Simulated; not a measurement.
## Si$_{2}$H$_{8}$O: molecular dynamics (part 1 of 3)

- system: Si$_{2}$H$_{8}$O
- method: RKS PBE/def2-SVP

It belongs to a series of runs on one base structure; here: dynamics from the highest image of the converged band. Figures and captions count atoms from 1; the log counts them from 0 in places.

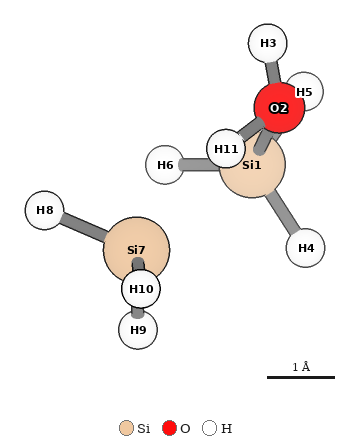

Fig. 1: The starting structure (ball-and-stick view, seen at a tilt; atoms are numbered from 1 in the order of the input). Bond lengths as drawn: H–O 0.99 to 1.09 Å, H–Si 1.49 to 1.52 Å and O–Si 1.92 Å.

### Key numbers

```json
{"quantity": "outcome", "value": "finished"}
{"quantity": "mean temperature over the second half", "value": "1029 K"}
{"quantity": "trajectory", "value": "200 steps, 100 fs"}
{"quantity": "ensemble", "value": "nve"}
{"quantity": "temperature in the input", "value": "100.0 K"}
{"quantity": "time step", "value": "0.5 fs"}
{"quantity": "potential energy (last step)", "value": "−17914.2467 eV"}
{"quantity": "mean-field energy (last step)", "value": "−17914.2467 eV"}
{"quantity": "largest force (length of the vector) (last step)", "value": "1.111 eV/Å"}
{"quantity": "hardware", "value": "2 threads of Intel Xeon @ 2.50GHz (Skylake/Cascade Lake), 32 GiB of memory available, shared host"}
{"quantity": "wall time", "value": "4.4 min (CPU time 8.5 min)"}
{"quantity": "peak memory", "value": "0.14 GiB"}
```

### Notes

So short a trajectory is not equilibrated.

### The input
```yaml
crystal:
  periodic: [false, false, false]
  atoms:
    - { symbol: Si, position_ang: [0.06359, -0.041038, -0.010304] }
    - { symbol: O, position_ang: [-0.155243, 0.214094, 1.876539] }
    - { symbol: H, position_ang: [-1.083248, 0.190773, 2.209076] }
    - { symbol: H, position_ang: [1.355514, 0.561956, -0.458922] }
    - { symbol: H, position_ang: [-1.011162, 1.01085, -0.227333] }
    - { symbol: H, position_ang: [-0.423902, -1.192576, -0.851534] }
    - { symbol: Si, position_ang: [1.432859, -2.237276, 1.043754] }
    - { symbol: H, position_ang: [0.54921, -3.464437, 0.955539] }
    - { symbol: H, position_ang: [2.27835, -2.252081, -0.211806] }
    - { symbol: H, position_ang: [2.404878, -2.502816, 2.17998] }
    - { symbol: H, position_ang: [0.376755, -0.736348, 1.976611] }
basis:
  gaussian: { orbitals: def2-SVP }
hamiltonian:
  xc: pbe
md:
  timestep: 0.5
  n_steps: 200
  ensemble: nve
  temperature: 100.0
  initial_velocities: maxwell_boltzmann
  seed: 6171
```

Launch command:
```bash
dft run input.yaml --threads 2 --pin off --max-ram 3072MiB --backend cpu --events-out ev --progress --plain --runs-dir out
```

### The program's output
```
Engine: dft, x86_64-unknown-linux-gnu
Functional definition: PBE
  parameter kappa = 0.804
  parameter beta = 0.06672455060314922
  exchange = pbe_x(kappa = kappa, mu = beta*pi^2/3)
  correlation = pbe_c(beta = beta)
999 factors; their error is unknown
mean field evaluation 1: about -17909.2318 eV, gradient 4.4e1 eV
mean field evaluation 2: about -17899.4491 eV, gradient 8.6e1 eV
mean field evaluation 4: about -17913.0723 eV, gradient 3.2e0 eV
mean field evaluation 8: about -17913.1126 eV, gradient 3.6e-2 eV
mean field evaluation 16: about -17913.0398 eV, gradient 7.0e-5 eV
mean field -17913.03983439 eV, -658.2920720193 hartree, gradient 7.0e-5 eV, S^2 0.000000; 0 other end points of the search recorded, 0 dependent functions left out
the calculation of the forces begins
reference -17913.03987211 eV, -658.2920734054 hartree; 22, 22 occupied and 68, 68 virtual orbitals, 999 factors
md step     0: t =     0.00 fs  T =   100.0 K  F+E_penalty+E_count = -17913.03983439 eV  E_kin = 0.116334 eV  conserved = -17912.92350039 eV  (25 SCF iters)
these checks for a lower state are left out or cut short: starts, cluster_reference, orbital_swaps, neighbouring_geometries, increment
999 factors; their error is unknown
mean field -17913.03780944 eV, -658.2919976037 hartree, gradient 9.0e-6 eV, S^2 0.000000; 0 other end points of the search recorded, 0 dependent functions left out
the calculation of the forces begins
reference -17913.03784714 eV, -658.2919989892 hartree; 22, 22 occupied and 68, 68 virtual orbitals, 999 factors
md step     1: t =     0.50 fs  T =    98.3 K  F+E_penalty+E_count = -17913.03780944 eV  E_kin = 0.114337 eV  conserved = -17912.92347231 eV  (29 SCF iters)
[... from here on the SCF iterations and repeated set-up lines of each step are left out, up to the last step ...]
md step     2: t =     1.00 fs  T =    93.6 K  F+E_penalty+E_count = -17913.03223733 eV  E_kin = 0.108858 eV  conserved = -17912.92337939 eV  (29 SCF iters)
md step     3: t =     1.50 fs  T =    87.1 K  F+E_penalty+E_count = -17913.02459018 eV  E_kin = 0.101332 eV  conserved = -17912.92325782 eV  (29 SCF iters)
md step     4: t =     2.00 fs  T =    80.5 K  F+E_penalty+E_count = -17913.01676576 eV  E_kin = 0.093604 eV  conserved = -17912.92316175 eV  (29 SCF iters)
md step     5: t =     2.50 fs  T =    74.9 K  F+E_penalty+E_count = -17913.01025881 eV  E_kin = 0.087127 eV  conserved = -17912.92313208 eV  (29 SCF iters)
md step     6: t =     3.00 fs  T =    70.8 K  F+E_penalty+E_count = -17913.00553352 eV  E_kin = 0.082360 eV  conserved = -17912.92317310 eV  (29 SCF iters)
md step     7: t =     3.50 fs  T =    67.7 K  F+E_penalty+E_count = -17913.00197219 eV  E_kin = 0.078724 eV  conserved = -17912.92324808 eV  (29 SCF iters)
md step     8: t =     4.00 fs  T =    64.6 K  F+E_penalty+E_count = -17912.99841849 eV  E_kin = 0.075111 eV  conserved = -17912.92330783 eV  (29 SCF iters)
md step     9: t =     4.50 fs  T =    60.7 K  F+E_penalty+E_count = -17912.99392746 eV  E_kin = 0.070608 eV  conserved = -17912.92331933 eV  (29 SCF iters)
md step    10: t =     5.00 fs  T =    55.9 K  F+E_penalty+E_count = -17912.98828266 eV  E_kin = 0.065003 eV  conserved = -17912.92328002 eV  (29 SCF iters)
md step    11: t =     5.50 fs  T =    50.6 K  F+E_penalty+E_count = -17912.98206235 eV  E_kin = 0.058853 eV  conserved = -17912.92320972 eV  (30 SCF iters)
md step    12: t =     6.00 fs  T =    45.7 K  F+E_penalty+E_count = -17912.97633624 eV  E_kin = 0.053197 eV  conserved = -17912.92313904 eV  (30 SCF iters)
md step    13: t =     6.50 fs  T =    42.2 K  F+E_penalty+E_count = -17912.97219887 eV  E_kin = 0.049104 eV  conserved = -17912.92309461 eV  (22 SCF iters)
md step    14: t =     7.00 fs  T =    40.6 K  F+E_penalty+E_count = -17912.97034872 eV  E_kin = 0.047257 eV  conserved = -17912.92309150 eV  (21 SCF iters)
md step    15: t =     7.50 fs  T =    41.0 K  F+E_penalty+E_count = -17912.97083597 eV  E_kin = 0.047703 eV  conserved = -17912.92313296 eV  (21 SCF iters)
md step    16: t =     8.00 fs  T =    42.8 K  F+E_penalty+E_count = -17912.97301950 eV  E_kin = 0.049813 eV  conserved = -17912.92320665 eV  (30 SCF iters)
md step    17: t =     8.50 fs  T =    45.1 K  F+E_penalty+E_count = -17912.97575154 eV  E_kin = 0.052462 eV  conserved = -17912.92328998 eV  (30 SCF iters)
md step    18: t =     9.00 fs  T =    46.8 K  F+E_penalty+E_count = -17912.97774832 eV  E_kin = 0.054396 eV  conserved = -17912.92335184 eV  (27 SCF iters)
md step    19: t =     9.50 fs  T =    47.0 K  F+E_penalty+E_count = -17912.97807814 eV  E_kin = 0.054715 eV  conserved = -17912.92336275 eV  (30 SCF iters)
md step    20: t =    10.00 fs  T =    45.8 K  F+E_penalty+E_count = -17912.97660893 eV  E_kin = 0.053298 eV  conserved = -17912.92331045 eV  (30 SCF iters)
md step    21: t =    10.50 fs  T =    43.8 K  F+E_penalty+E_count = -17912.97419044 eV  E_kin = 0.050980 eV  conserved = -17912.92321025 eV  (30 SCF iters)
md step    22: t =    11.00 fs  T =    42.4 K  F+E_penalty+E_count = -17912.97239338 eV  E_kin = 0.049287 eV  conserved = -17912.92310674 eV  (30 SCF iters)
md step    23: t =    11.50 fs  T =    42.8 K  F+E_penalty+E_count = -17912.97281579 eV  E_kin = 0.049762 eV  conserved = -17912.92305346 eV  (30 SCF iters)
md step    24: t =    12.00 fs  T =    45.7 K  F+E_penalty+E_count = -17912.97627304 eV  E_kin = 0.053193 eV  conserved = -17912.92308036 eV  (30 SCF iters)
md step    25: t =    12.50 fs  T =    50.9 K  F+E_penalty+E_count = -17912.98234643 eV  E_kin = 0.059172 eV  conserved = -17912.92317451 eV  (30 SCF iters)
md step    26: t =    13.00 fs  T =    57.0 K  F+E_penalty+E_count = -17912.98957784 eV  E_kin = 0.066289 eV  conserved = -17912.92328907 eV  (29 SCF iters)
md step    27: t =    13.50 fs  T =    62.6 K  F+E_penalty+E_count = -17912.99617677 eV  E_kin = 0.072803 eV  conserved = -17912.92337349 eV  (30 SCF iters)
md step    28: t =    14.00 fs  T =    66.5 K  F+E_penalty+E_count = -17913.00079784 eV  E_kin = 0.077398 eV  conserved = -17912.92339979 eV  (30 SCF iters)
md step    29: t =    14.50 fs  T =    68.4 K  F+E_penalty+E_count = -17913.00298638 eV  E_kin = 0.079616 eV  conserved = -17912.92337015 eV  (30 SCF iters)
md step    30: t =    15.00 fs  T =    68.6 K  F+E_penalty+E_count = -17913.00316464 eV  E_kin = 0.079857 eV  conserved = -17912.92330747 eV  (30 SCF iters)
md step    31: t =    15.50 fs  T =    67.9 K  F+E_penalty+E_count = -17913.00228649 eV  E_kin = 0.079045 eV  conserved = -17912.92324172 eV  (30 SCF iters)
md step    32: t =    16.00 fs  T =    67.2 K  F+E_penalty+E_count = -17913.00137565 eV  E_kin = 0.078179 eV  conserved = -17912.92319677 eV  (30 SCF iters)
md step    33: t =    16.50 fs  T =    67.0 K  F+E_penalty+E_count = -17913.00113319 eV  E_kin = 0.077946 eV  conserved = -17912.92318724 eV  (30 SCF iters)
md step    34: t =    17.00 fs  T =    67.5 K  F+E_penalty+E_count = -17913.00170537 eV  E_kin = 0.078491 eV  conserved = -17912.92321483 eV  (30 SCF iters)
md step    35: t =    17.50 fs  T =    68.2 K  F+E_penalty+E_count = -17913.00265776 eV  E_kin = 0.079389 eV  conserved = -17912.92326837 eV  (31 SCF iters)
md step    36: t =    18.00 fs  T =    68.6 K  F+E_penalty+E_count = -17913.00315748 eV  E_kin = 0.079833 eV  conserved = -17912.92332446 eV  (26 SCF iters)
md step    37: t =    18.50 fs  T =    67.9 K  F+E_penalty+E_count = -17913.00233937 eV  E_kin = 0.078984 eV  conserved = -17912.92335563 eV  (30 SCF iters)
md step    38: t =    19.00 fs  T =    65.7 K  F+E_penalty+E_count = -17912.99975520 eV  E_kin = 0.076418 eV  conserved = -17912.92333692 eV  (30 SCF iters)
md step    39: t =    19.50 fs  T =    62.3 K  F+E_penalty+E_count = -17912.99574641 eV  E_kin = 0.072484 eV  conserved = -17912.92326247 eV  (30 SCF iters)
md step    40: t =    20.00 fs  T =    58.8 K  F+E_penalty+E_count = -17912.99150908 eV  E_kin = 0.068353 eV  conserved = -17912.92315656 eV  (30 SCF iters)
md step    41: t =    20.50 fs  T =    56.4 K  F+E_penalty+E_count = -17912.98870315 eV  E_kin = 0.065635 eV  conserved = -17912.92306777 eV  (30 SCF iters)
md step    42: t =    21.00 fs  T =    56.4 K  F+E_penalty+E_count = -17912.98870363 eV  E_kin = 0.065660 eV  conserved = -17912.92304375 eV  (22 SCF iters)
md step    43: t =    21.50 fs  T =    59.1 K  F+E_penalty+E_count = -17912.99187861 eV  E_kin = 0.068778 eV  conserved = -17912.92310096 eV  (30 SCF iters)
md step    44: t =    22.00 fs  T =    63.7 K  F+E_penalty+E_count = -17912.99734808 eV  E_kin = 0.074136 eV  conserved = -17912.92321249 eV  (30 SCF iters)
md step    45: t =    22.50 fs  T =    68.8 K  F+E_penalty+E_count = -17913.00339540 eV  E_kin = 0.080072 eV  conserved = -17912.92332368 eV  (30 SCF iters)
md step    46: t =    23.00 fs  T =    73.0 K  F+E_penalty+E_count = -17913.00828017 eV  E_kin = 0.084892 eV  conserved = -17912.92338853 eV  (30 SCF iters)
md step    47: t =    23.50 fs  T =    75.3 K  F+E_penalty+E_count = -17913.01096316 eV  E_kin = 0.087575 eV  conserved = -17912.92338826 eV  (30 SCF iters)
md step    48: t =    24.00 fs  T =    75.7 K  F+E_penalty+E_count = -17913.01141646 eV  E_kin = 0.088083 eV  conserved = -17912.92333355 eV  (29 SCF iters)
md step    49: t =    24.50 fs  T =    75.0 K  F+E_penalty+E_count = -17913.01047494 eV  E_kin = 0.087223 eV  conserved = -17912.92325200 eV  (29 SCF iters)
md step    50: t =    25.00 fs  T =    74.1 K  F+E_penalty+E_count = -17913.00940883 eV  E_kin = 0.086233 eV  conserved = -17912.92317560 eV  (29 SCF iters)
md step    51: t =    25.50 fs  T =    74.2 K  F+E_penalty+E_count = -17913.00943067 eV  E_kin = 0.086303 eV  conserved = -17912.92312805 eV  (29 SCF iters)
md step    52: t =    26.00 fs  T =    75.8 K  F+E_penalty+E_count = -17913.01130537 eV  E_kin = 0.088183 eV  conserved = -17912.92312255 eV  (29 SCF iters)
md step    53: t =    26.50 fs  T =    79.1 K  F+E_penalty+E_count = -17913.01513634 eV  E_kin = 0.091977 eV  conserved = -17912.92315925 eV  (29 SCF iters)
md step    54: t =    27.00 fs  T =    83.5 K  F+E_penalty+E_count = -17913.02036456 eV  E_kin = 0.097140 eV  conserved = -17912.92322504 eV  (27 SCF iters)
md step    55: t =    27.50 fs  T =    88.3 K  F+E_penalty+E_count = -17913.02598410 eV  E_kin = 0.102689 eV  conserved = -17912.92329509 eV  (29 SCF iters)
md step    56: t =    28.00 fs  T =    92.5 K  F+E_penalty+E_count = -17913.03094108 eV  E_kin = 0.107603 eV  conserved = -17912.92333841 eV  (29 SCF iters)
md step    57: t =    28.50 fs  T =    95.7 K  F+E_penalty+E_count = -17913.03461260 eV  E_kin = 0.111282 eV  conserved = -17912.92333046 eV  (29 SCF iters)
md step    58: t =    29.00 fs  T =    97.9 K  F+E_penalty+E_count = -17913.03717084 eV  E_kin = 0.113901 eV  conserved = -17912.92326958 eV  (28 SCF iters)
md step    59: t =    29.50 fs  T =   100.1 K  F+E_penalty+E_count = -17913.03959981 eV  E_kin = 0.116416 eV  conserved = -17912.92318361 eV  (28 SCF iters)
md step    60: t =    30.00 fs  T =   103.3 K  F+E_penalty+E_count = -17913.04325683 eV  E_kin = 0.120138 eV  conserved = -17912.92311917 eV  (28 SCF iters)
md step    61: t =    30.50 fs  T =   108.3 K  F+E_penalty+E_count = -17913.04914753 eV  E_kin = 0.126032 eV  conserved = -17912.92311593 eV  (28 SCF iters)
md step    62: t =    31.00 fs  T =   115.3 K  F+E_penalty+E_count = -17913.05733196 eV  E_kin = 0.134154 eV  conserved = -17912.92317753 eV  (29 SCF iters)
md step    63: t =    31.50 fs  T =   123.4 K  F+E_penalty+E_count = -17913.06687091 eV  E_kin = 0.143602 eV  conserved = -17912.92326904 eV  (29 SCF iters)
md step    64: t =    32.00 fs  T =   131.5 K  F+E_penalty+E_count = -17913.07635611 eV  E_kin = 0.153018 eV  conserved = -17912.92333853 eV  (29 SCF iters)
md step    65: t =    32.50 fs  T =   138.7 K  F+E_penalty+E_count = -17913.08468615 eV  E_kin = 0.161334 eV  conserved = -17912.92335188 eV  (29 SCF iters)
md step    66: t =    33.00 fs  T =   144.7 K  F+E_penalty+E_count = -17913.09161779 eV  E_kin = 0.168314 eV  conserved = -17912.92330373 eV  (29 SCF iters)
md step    67: t =    33.50 fs  T =   150.1 K  F+E_penalty+E_count = -17913.09786451 eV  E_kin = 0.174649 eV  conserved = -17912.92321529 eV  (29 SCF iters)
md step    68: t =    34.00 fs  T =   156.2 K  F+E_penalty+E_count = -17913.10478329 eV  E_kin = 0.181663 eV  conserved = -17912.92311993 eV  (28 SCF iters)
md step    69: t =    34.50 fs  T =   164.0 K  F+E_penalty+E_count = -17913.11386135 eV  E_kin = 0.190813 eV  conserved = -17912.92304837 eV  (27 SCF iters)
md step    70: t =    35.00 fs  T =   174.7 K  F+E_penalty+E_count = -17913.12622022 eV  E_kin = 0.203198 eV  conserved = -17912.92302258 eV  (28 SCF iters)
md step    71: t =    35.50 fs  T =   188.4 K  F+E_penalty+E_count = -17913.14226684 eV  E_kin = 0.219216 eV  conserved = -17912.92305050 eV  (28 SCF iters)
md step    72: t =    36.00 fs  T =   205.0 K  F+E_penalty+E_count = -17913.16156300 eV  E_kin = 0.238437 eV  conserved = -17912.92312553 eV  (28 SCF iters)
md step    73: t =    36.50 fs  T =   223.2 K  F+E_penalty+E_count = -17913.18293200 eV  E_kin = 0.259705 eV  conserved = -17912.92322725 eV  (26 SCF iters)
md step    74: t =    37.00 fs  T =   241.9 K  F+E_penalty+E_count = -17913.20479193 eV  E_kin = 0.281468 eV  conserved = -17912.92332391 eV  (27 SCF iters)
md step    75: t =    37.50 fs  T =   259.8 K  F+E_penalty+E_count = -17913.22565678 eV  E_kin = 0.302275 eV  conserved = -17912.92338135 eV  (27 SCF iters)
md step    76: t =    38.00 fs  T =   276.2 K  F+E_penalty+E_count = -17913.24466032 eV  E_kin = 0.321282 eV  conserved = -17912.92337841 eV  (27 SCF iters)
md step    77: t =    38.50 fs  T =   291.0 K  F+E_penalty+E_count = -17913.26187255 eV  E_kin = 0.338552 eV  conserved = -17912.92332086 eV  (27 SCF iters)
md step    78: t =    39.00 fs  T =   305.1 K  F+E_penalty+E_count = -17913.27819142 eV  E_kin = 0.354946 eV  conserved = -17912.92324502 eV  (27 SCF iters)
md step    79: t =    39.50 fs  T =   319.4 K  F+E_penalty+E_count = -17913.29477527 eV  E_kin = 0.371574 eV  conserved = -17912.92320105 eV  (27 SCF iters)
md step    80: t =    40.00 fs  T =   334.4 K  F+E_penalty+E_count = -17913.31229323 eV  E_kin = 0.389074 eV  conserved = -17912.92321904 eV  (27 SCF iters)
md step    81: t =    40.50 fs  T =   350.0 K  F+E_penalty+E_count = -17913.33047978 eV  E_kin = 0.407193 eV  conserved = -17912.92328652 eV  (27 SCF iters)
md step    82: t =    41.00 fs  T =   365.3 K  F+E_penalty+E_count = -17913.34831973 eV  E_kin = 0.424962 eV  conserved = -17912.92335799 eV  (27 SCF iters)
md step    83: t =    41.50 fs  T =   379.4 K  F+E_penalty+E_count = -17913.36474057 eV  E_kin = 0.441357 eV  conserved = -17912.92338372 eV  (27 SCF iters)
md step    84: t =    42.00 fs  T =   392.0 K  F+E_penalty+E_count = -17913.37935752 eV  E_kin = 0.456015 eV  conserved = -17912.92334251 eV  (27 SCF iters)
md step    85: t =    42.50 fs  T =   403.6 K  F+E_penalty+E_count = -17913.39281844 eV  E_kin = 0.469572 eV  conserved = -17912.92324629 eV  (27 SCF iters)
```
